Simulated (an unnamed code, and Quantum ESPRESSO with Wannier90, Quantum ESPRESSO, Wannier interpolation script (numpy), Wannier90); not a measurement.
# Do two codes agree on the Hall response of free-standing square Ir monolayer, spacing 2.603 A?

Aim: run one cell of free-standing square Ir monolayer, spacing 2.603 A through two programs and see how far the Hall conductivities agree.

Method: PBE, plane waves, spinors with spin–orbit coupling; Wannier interpolation, in the unnamed code, and Quantum ESPRESSO with Wannier90.

### Step 1. Starting point

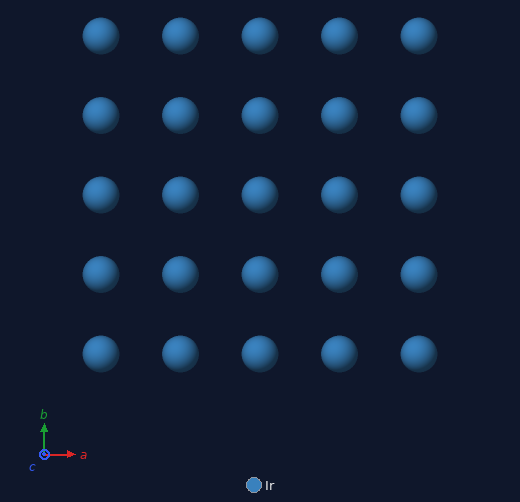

The starting structure, seen from above (iridium blue). 4×4×1 cells are drawn. Some periodic images of atoms are drawn too.

The cell holds 1 atom: 1 Ir. Its edges and angles: a = 2.603 Å, b = 2.603 Å, c = 14.000 Å, α = 90.0°, β = 90.0°, γ = 90.0°. model lattice. Vacuum lies along c.

 

### Step 2. Self-consistent run, the unnamed code

Without spin–orbit coupling the anomalous Hall conductivity of a collinear magnet vanishes, so the run uses two-component states. It also sets the energy scale for the windows of the Wannier step. With the coupling on, the direction of the moments lowers the symmetry and decides which components may be finite. A path through the zone is solved too, as a test for the model.

Starting order: parallel moments, majority spin along (0.00, 0.00, 1.00).

Input file input.yaml:

```yaml
crystal:
  lattice:
    - [2.603, 0.0, 0.0]
    - [0.0, 2.603, 0.0]
    - [0.0, 0.0, 14.0]
  atoms:
    - { symbol: Ir, position: [0.0, 0.0, 0.5], spin: 1.0, spin_axis: [0.0, 0.0, 1.0] }
kpoints:
  mp_grid: { grid: [8, 8, 1] }
  band_path:
    path: [[0.0, 0.0, 0.0], [0.0, 0.5, 0.0], [0.5, 0.5, 0.0], [0.0, 0.0, 0.0]]
    npoints: 15
scf:
  occupations: { method: fermi_dirac, width: 0.05 }
  n_extra_bands: 11
  max_iter: 120
hamiltonian:
  xc: pbe
  pseudopotentials: { kind: nc_fr }
magnetization:
  noncollinear: true
  spin_orbit: true
basis:
  ecutwfc: 740.0
output:
  write_bands: true
  eigenvalues: true
checkpoint:
  write: ck
```

On the command line:

```console
$ dft run input.yaml --threads 2 --pin off --max-ram 6144MiB --backend cpu --events-out ev --progress --plain --runs-dir out
```

Numbers of over 12 decimals in the logs are rounded to 6 here.

What it wrote:

```text
Warning: basis.ecutwfc = 740 eV is below the records' recommended 925.187132 eV, and the density's cutoff is lower with it unless basis.ecutrho_ratio is high enough to keep the records' density cutoff: compare with a run at a higher cutoff
scf.n_extra_bands = 11 over 17 filled bands (N_el = 17.0): the run solves 28 bands
Engine: dft, aarch64-unknown-linux-gnu
Pseudopotentials: kind: nc_fr
[...]
k-point 0: bands = [... 13 lower, -3.2520, -1.1167, -0.9321, -0.8164, -0.6471, 0.1879, 0.2844, 0.3316, ... 7 higher]
  k-point 1: bands = [... 13 lower, -3.1662, -1.9626, -1.8469, -0.9258, -0.7943, -0.1002, 0.0829, 1.2263, ... 7 higher]
  k-point 2: bands = [... 13 lower, -3.4622, -2.7348, -2.4179, -1.2986, -1.1021, -0.5160, -0.3727, 2.6850, ... 7 higher]
  k-point 14: bands = [... 13 lower, -3.3948, -1.3253, -0.8196, 2.0631, 2.2232, 4.8022, 4.8746, 6.7282, ... 7 higher]
[key lines of the parts left out:]
SCF converged after 16 iterations
Magnetization: |M| = 0.4186 μB,  M = (+0.0000, -0.0000, +0.4186) μB
Free energy (F): -3136.759888 eV
Fermi energy:    -1.205516 eV
```

Wall time 34 s (2 threads of Arm Neoverse V2, shared host); peak memory 0.58 GiB; 67 s of CPU time.

Read from the output:

```
Fermi energy  : -1.206 eV
magnetization : 0.4186 μB
```

The run ends ferromagnetic, in the typed pattern.

The cutoff lies under the one recommended for these potentials, to save time; total energies need not be converged at it.

### Step 3. The Wannier set

The dense sums are done on a tight-binding model made from this coarse mesh. The frozen window covers the Fermi energy, where the model has to be best; the outer window reaches high to give the trial orbitals states to project on.

Trial orbitals: Ir 6s, Ir 6p and Ir 5d (18 spinor functions). The windows are counted from the Fermi energy of the run before: outer to 38.0 eV above it, frozen to 3.0 eV.

input.yaml, the sections that differ from step 2:

```yaml
kpoints:
  mp_grid: { grid: [8, 8, 1] }
checkpoint:
  read: ck
  post_process_only: true
output:
  wannier:
    kmesh: [5, 5, 1]
    projections:
      - { species: Ir, l: s, shell: 6 }
      - { species: Ir, l: p, shell: 6 }
      - { species: Ir, l: d, shell: 5 }
    seedname: w
    disentanglement: { window: [-8.17, 36.79], frozen_window: [-8.17, 1.79] }
# crystal, scf, hamiltonian, magnetization, basis: as in step 2
```

What it wrote:

```text
[...]
Ir: the file doesn't list 6p, so it is added from the neutral free atom
[...]
Crystal: 1 atoms, lattice volume = 94.859 Å³
Basis set: ecut = 740 eV, 4323 PW (Γ)
Bands: 28, of which v1, the nominal top of the filled ones, is band 17 counted from 1 (16 counted from 0)
Symmetry: 8 space group operations + 8 with time reversal
[...]
k-points: 15 of 64 (time reversal used)
[...]
--- Band table (eV; the first three rows and the last of 15) ---
  k-point 0: bands = [... 13 lower, -3.2520, -1.1167, -0.9321, -0.8164, -0.6471, 0.1879, 0.2844, 0.3316, ... 7 higher]
  k-point 1: bands = [... 13 lower, -3.1662, -1.9626, -1.8469, -0.9258, -0.7943, -0.1002, 0.0829, 1.2263, ... 7 higher]
  k-point 2: bands = [... 13 lower, -3.4622, -2.7348, -2.4179, -1.2986, -1.1021, -0.5160, -0.3727, 2.6850, ... 7 higher]
  k-point 14: bands = [... 13 lower, -3.3948, -1.3253, -0.8196, 2.0631, 2.2232, 4.8022, 4.8746, 6.7282, ... 7 higher]
[key lines of the parts left out:]
Magnetization: |M| = 0.4186 μB,  M = (+0.0000, +0.0000, +0.4186) μB
Free energy (F): -3136.759888 eV
Fermi energy:    -1.205516 eV
```

The job ended after 86 s (2 threads; peak memory 0.75 GiB).

The run wrote the overlaps, projections and energies for the next step.

### Step 4. Interpolation on dense meshes

Now the model is summed over the zone. Several meshes show the convergence; the finer ones use the symmetry of the state to skip equivalent points.

A script picks the subspace from the projections, lowers the spread by a short descent, and takes spin and orbital operators from the orthonormalised projections. Pairs of states closer than 0.02 eV are damped in the spin and orbital sums (the key broadening serves the optics alone). Meshes are rounded to multiples of the Wannier mesh, and the results are averaged over the point group, which imposes its zeros and equalities. The tops of the windows are set anew from the energies on the Wannier mesh. The cell holds 14.0 Å along the normal, vacuum included. Logs give S/cm of that cell; tables and results give the sheet's conductance, and components with a current or field along the normal have no meaning. The axis is that of the majority spin, which the programs print as a positive magnetization.

Input file berry.in:

```
seed = w
model = projections
fermi_energy = -1.20552
temperature = 200
threads = 2
electrons = 9
moments = 0.000 0.000 0.323
meshes = 65 65 1  135 135 1  200 200 1
reduce_mesh = true
outer_window = -8.17 36.76
frozen_window = -8.17 1.79
subspace_iterations = 15
spread_steps = 150
start = atomic
broadening = 0.2
plane = -0.5 -0.5 -0.0  1 0 0  0 1 0
plane_points = 61
node_window = 0.2
node_mesh = 14
tight_binding_limit = true
bands_file = bands.tsv
path = 0 0 0  0 0.5 0  0.5 0.5 0  0 0 0
check_window = 1.5
```

On the command line:

```console
$ python berry.py berry.in
```

What it wrote:

```text
Wannier interpolation of Berry-phase quantities

 bands 113, functions 18, k-points 25 (5 5 1), neighbours 6
 states in the outer window: 100 to 104; frozen: 10 to 14
 subspace: Omega_I = 15.7840 A^2 after 15 iterations; least singular value of the projections 7.70e-02; spread descent 14 steps; share on the trial orbitals 0.9379
 total spread 25.5923 A^2
   n      centre (A)                     spread (A^2)
   1    0.0000    0.0000    7.0000     1.7624
   2    0.0000    0.0000    7.0000     1.7608
   3    0.0000    0.0000    7.0000     2.1973
   4    0.0000    0.0000    7.0000     2.2141
   5    0.0000    0.0000    7.0000     2.0995
   6    0.0000    0.0000    7.0000     2.1286
[...]
sums are averaged over 16 operations of the point group (8 with time reversal)
 Fermi level of the model for 9 electrons at 200 K: -1.2652 eV (-60 meV from the typed one)

 bands on the path within 1.5 eV of the Fermi level: miss against the run's own, r.m.s. 17.4 meV, largest 87 meV (466 levels)
 model ready after 2 s

 anomalous Hall conductivity at the Fermi level (S/cm)
   mesh            T = 0: yz          zx          xy    |  T: yz          zx          xy       seconds   points summed
   65   65    1          0.0         0.0      -323.7  |         0.0         0.0      -327.9       1.1      4225
  135  135    1          0.0         0.0      -341.7  |         0.0         0.0      -325.8       0.7      2625
  200  200    1          0.0         0.0      -335.1  |         0.0         0.0      -328.2       1.4      5775
 mesh 65 65 1: spin Hall z:xy x:yz y:zx     103.6       4.0      17.7; orbital     457.2    -195.9    -779.4; Nernst   0.000   0.000   0.204
 mesh 135 135 1: spin Hall z:xy x:yz y:zx     103.3       4.0      17.7; orbital     455.6    -195.9    -777.9; Nernst   0.000   0.000   0.231
 mesh 200 200 1: spin Hall z:xy x:yz y:zx     102.6       4.1      17.7; orbital     455.8    -195.8    -778.8; Nernst   0.000   0.000   0.256
 without the off-diagonal position elements, mesh 135 135 1, at T:         0.0         0.0      -320.9
 largest part removed by the averaging on the shifted mesh 65 65 1 (noise of model and mesh): ahc 0, shc 1, ohc 7

 at the Fermi level, T = 200 K: states below 9.000, density of states 2.373 /eV a cell
 anomalous Nernst conductivity yz zx xy (A/(m K)):     0.000     0.000     0.256
 plasma energies xx yy zz (eV):    5.066    5.066    0.000
 spin moment of the model (muB):    0.000    0.000    0.399
 orbital moment about the atoms (muB):   0.0000   0.0000   0.0862
 spin Hall conductivity ((hbar/e) S/cm); rows current, columns field
   x         0.0        0.0        0.0
             0.0        0.0        4.1
             0.0      -17.7        0.0
   y         0.0        0.0       -4.1
             0.0        0.0        0.0
            17.7        0.0        0.0
   z         0.0      102.6        0.0
          -102.6        0.0        0.0
             0.0        0.0        0.0
 orbital (atom-centred) Hall conductivity ((hbar/e) S/cm); rows current, columns field
   x         0.0        0.0        0.0
             0.0        0.0     -195.8
             0.0      778.8        0.0
   y         0.0        0.0      195.8
             0.0        0.0        0.0
          -778.8        0.0        0.0
   z         0.0      455.8        0.0
          -455.8        0.0        0.0
             0.0        0.0        0.0
[...]
curvature map on 61 x 61 points: largest |Omega| x y z (A^2)        0.0        0.0      338.7

 touching points of neighbouring bands within 0.2 eV: 15 found (0 s; the search isn't exhaustive)
    k (fractional)              lower band  E-EF (eV)  Chern number
   0.1510   0.4511   0.0000        9       0.125 line or unresolved
   0.4511   0.1510   0.0000        9       0.125 line or unresolved
  -0.2676   0.1524   0.0000       11      -0.050 line or unresolved
   0.1524  -0.2676   0.0000       11      -0.050 line or unresolved
   0.2891   0.1527   0.0000       11      -0.040 line or unresolved
   0.1527   0.2891   0.0000       11      -0.040 line or unresolved
  -0.4159   0.1548   0.0000        9       0.061 line or unresolved
   0.1548  -0.4159   0.0000        9       0.061 line or unresolved
  -0.3373  -0.3499   0.0000        8      -0.173 line or unresolved
  -0.1449   0.2521   0.0000       11       0.016 line or unresolved
   0.2521  -0.1449   0.0000       11       0.016 line or unresolved
  -0.1466  -0.2544   0.0000       11       0.001 line or unresolved
  -0.2544  -0.1466   0.0000       11       0.001 line or unresolved
  -0.3473   0.3436   0.0000        8      -0.122 line or unresolved
   0.3436  -0.3473   0.0000        8      -0.122 line or unresolved

 done after 7 s
```

It took 6.9 s on 2 threads; peak memory 0.2 GiB; 11 s of CPU time.

Counting electrons on the dense mesh moves the Fermi energy by -60 meV from the typed one; the mesh and smearing of the self-consistent run and the miss of the model all enter. All sums of the script use the moved value.

The model follows the run's bands within 1.5 eV of the Fermi energy to 17 meV r.m.s. and 87 meV at worst, inside the 50 and 400 meV that were set as limits.

On the meshes from coarse to fine the Hall conductance at 200 K reads -1.185, -1.177 and -1.186 e²/h. The last step changes it by under 1 %, so at the Fermi energy the sum has settled for this model.

On the meshes from coarse to fine the spin Hall component z:xy at 200 K reads 0.374, 0.373 and 0.371 (hbar/e) e²/h. The last step changes it by under 1 %, so at the Fermi energy the sum has settled for this model.

T = 200 K, mesh [200, 200, 1]. Table of anomalous Hall conductivity, xy by shift of the Fermi energy, zero at the neutral filling:

```csv
shift of the Fermi energy (eV),"anomalous Hall conductivity, xy (e²/h)"
-1.50,-0.128
-1.25,-0.574
-1.00,-0.86
-0.75,0.45
-0.50,1.01
-0.25,0.314
0.00,-1.19
0.25,-0.328
0.50,0.54
0.75,0.566
1.00,-0.061
1.25,0.069
1.50,0.286
```

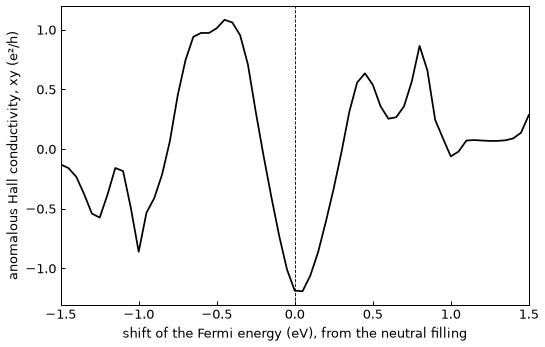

Anomalous Hall conductivity, xy against shift of the Fermi energy.

T = 200 K, mesh [200, 200, 1]. Spin Hall conductivity, z:xy against shift of the Fermi energy, zero at the neutral filling:

```csv
shift of the Fermi energy (eV),"spin Hall conductivity, z:xy ((hbar/e) e²/h)"
-1.4,0.893
-1.2,0.978
-1.0,1.67
-0.8,1.78
-0.6,1.46
-0.4,1.12
-0.2,0.761
0.0,0.371
0.2,0.716
0.4,0.637
0.6,0.431
0.8,1.03
1.0,0.42
1.2,0.257
1.4,0.252
```

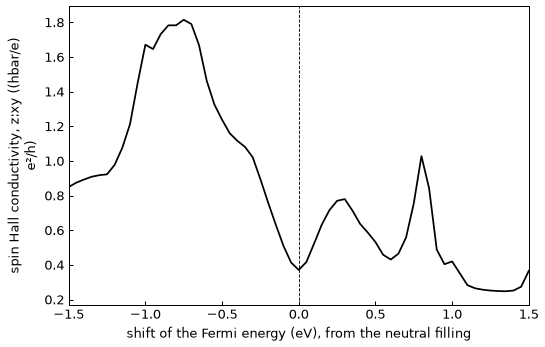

Spin Hall conductivity, z:xy, plotted against shift of the Fermi energy.

### Step 5. Self-consistent run, Quantum ESPRESSO

The second program starts from the same cell and the same pattern of moments (typed as fractions of the valence charge, somewhat larger).

Starting order: parallel moments, majority spin along (0.00, 0.00, 1.00).

Input file scf.in:

```
&control
  calculation = 'scf', prefix = 'w', outdir = './tmp', pseudo_dir = './pseudo'
/
&system
  ibrav = 0, nat = 1, ntyp = 1
  ecutwfc = 58
  occupations = 'smearing', smearing = 'fd', degauss = 0.003675
  nbnd = 29
  noncolin = .true., lspinorb = .true.
  starting_magnetization(1) = 0.088, angle1(1) = 0.0000, angle2(1) = 0.0000
/
&electrons
  conv_thr = 1e-09, mixing_beta = 0.4, mixing_mode = 'plain', electron_maxstep = 100
/
CELL_PARAMETERS angstrom
 2.60300000 0.00000000 0.00000000
 0.00000000 2.60300000 0.00000000
 0.00000000 0.00000000 14.00000000
ATOMIC_SPECIES
 Ir 1.0 Ir.upf
ATOMIC_POSITIONS crystal
 Ir 0.00000000 0.00000000 0.50000000
K_POINTS automatic
 8 8 1 0 0 0
```

On the command line:

```console
$ OMP_NUM_THREADS=1 mpirun -n 2 pw.x -nk 2 -in scf.in > scf.out
```

What it wrote:

```text
[excerpt: banner, timings and solver notes left out]
Program PWSCF v.7.5 starts
     bravais-lattice index     =            0
     lattice parameter (alat)  =       4.9190  a.u.
     unit-cell volume          =     640.1371 (a.u.)^3
     number of atoms/cell      =            1
     number of atomic types    =            1
     number of electrons       =        17.00
     number of Kohn-Sham states=           29
[...]
Called by *egterg:
     Called by h_psi:
     General routines
     Parallel routines
=------------------------------------------------------------------------------=
   JOB DONE.
=------------------------------------------------------------------------------=
=------------------------------------------------------------------------------=
   JOB DONE.
=------------------------------------------------------------------------------=
[key lines of the parts left out:]
total magnetization       =    -0.00    -0.00     0.41 Bohr mag/cell
!    total energy              =    -230.54880389 Ry
the Fermi energy is    -1.2159 ev
convergence has been achieved in  13 iterations
```

Read from the output:

* Fermi energy: -1.216 eV
* magnetization: 0, 0, 0.41 μB
* absolute magnetization: 0.43 μB

The run ends ferromagnetic, in the typed pattern.

### Step 6. States on the Wannier mesh

This interface needs every point of a uniform mesh, without symmetry, and many empty states for the outer window.

Input file nscf.in:

```
&control
  calculation = 'nscf', prefix = 'w', outdir = './tmp', pseudo_dir = './pseudo', verbosity = 'low'
/
&system
  ibrav = 0, nat = 1, ntyp = 1
  ecutwfc = 58
  occupations = 'smearing', smearing = 'fd', degauss = 0.003675
  nbnd = 89
  noncolin = .true., lspinorb = .true.
  starting_magnetization(1) = 0.088, angle1(1) = 0.0000, angle2(1) = 0.0000
  nosym = .true., noinv = .true.
/
&electrons
  conv_thr = 1e-09, mixing_beta = 0.4, mixing_mode = 'plain', electron_maxstep = 100, diago_full_acc = .true.
/
CELL_PARAMETERS angstrom
 2.60300000 0.00000000 0.00000000
 0.00000000 2.60300000 0.00000000
 0.00000000 0.00000000 14.00000000
ATOMIC_SPECIES
 Ir 1.0 Ir.upf
ATOMIC_POSITIONS crystal
 Ir 0.00000000 0.00000000 0.50000000
K_POINTS crystal
25
 0.0000000000 0.0000000000 0.0000000000 0.04000000
 0.0000000000 0.2000000000 0.0000000000 0.04000000
 0.0000000000 0.4000000000 0.0000000000 0.04000000
 ... (the rest of the uniform mesh)
```

On the command line:

```console
$ OMP_NUM_THREADS=1 mpirun -n 2 pw.x -nk 2 -in nscf.in > nscf.out
```

What it wrote:

```text
[excerpt: banner, timings and solver notes left out]
[banner, memory and clock lines left out]
     bravais-lattice index     =            0
     lattice parameter (alat)  =       4.9190  a.u.
     unit-cell volume          =     640.1371 (a.u.)^3
     number of atoms/cell      =            1
     number of atomic types    =            1
     number of electrons       =        17.00
     number of Kohn-Sham states=           89
     kinetic-energy cutoff     =      58.0000  Ry
     charge density cutoff     =     232.0000  Ry
[...]
22.1303  22.1619  22.4603  22.5002  23.5436  23.5737  23.6479  23.6699
    23.8179  23.8408  24.4939  24.5444  26.1301  26.1490  26.4199  26.4881
    27.1197  27.1723  27.7053  27.7472  28.8743  28.9244  28.9937  29.0398
    29.5723  29.6127  30.8128  30.8589  31.6650  31.7274  31.8370  31.8815
    32.0560
     the Fermi energy is    -1.2512 ev
     (compare with:    -1.2159 eV, computed in scf)
     XML data file, pseudopotentials, collected wavefunctions
```

### Step 7. Overlaps, projections and spin matrices

Overlaps between neighbouring points give spreads and the position operator; the spin matrices serve the spin current.

Input file pw2wan.in:

```
&inputpp
  outdir = './tmp', prefix = 'w', seedname = 'w'
  write_mmn = .true., write_amn = .true., write_spn = .true., spn_formatted = .true.
/
```

On the command line:

```console
$ OMP_NUM_THREADS=1 mpirun -n 2 pw2wannier90.x -in pw2wan.in > pw2wannier90.out
```

What it wrote:

```text
[excerpt: banner, timings and solver notes left out]
[banner, memory and clock lines left out]
     Reading nscf_save data
     ./tmp/w.save/
     IMPORTANT: XC functional enforced from input :
     Exchange-correlation= PBE
                           (   1   4   3   4   0   0   0)
     Any further DFT definition will be discarded
     Please, verify this is what you really want
     Reading collected, re-writing distributed wavefunctions
      Spin CASE ( non-collinear )
  Wannier mode is: standalone
  -----------------
  *** Reading nnkp
  -----------------
[...]
0.000000    0.000000    2.689205  1  1  1    1.000000
[... cut ...]
  *** Compute  A projections
  Number of local k points =       25
  AMN calculated
  ---------------
  *** Compute  M
  ---------------
  Number of local k points =       25
  MMN calculated
  ------------------
  *** Compute  Spin
  ------------------
  Number of local k points =       25
  SPIN calculated
  *** Orbital terms are not computed
  *** SHC terms are not computed
  ----------------
  *** Write bands
  ----------------
  *** Plot info is not printed
  *** Parity info is not printed
  ------------
  *** Stop pp
  ------------
     Internal routines:
     Internal routines:
```

Hardware: 2 MPI ranks.

(Part 1 of 2 ends here.)

[Logs and program files are shortened in this print: banners, set-up blocks, solver, clock and traceback lines can be left out without a mark of their own.]

[Logs are printed without paths, hosts, clocks, repeated set-up lines and the standing remarks that a program may print on its own settings, such as how far it seeks lower states.]

[Hosts, paths, dates, database ids (printed as entryN), source tags and the programs' standing remarks are cut or masked in the printed files.]

[Where a cell is said to come from a database of computed structures, the database is the Materials Project.]

[Lattice constants of own cells that a recipe calls measured were typed without a cited source.]
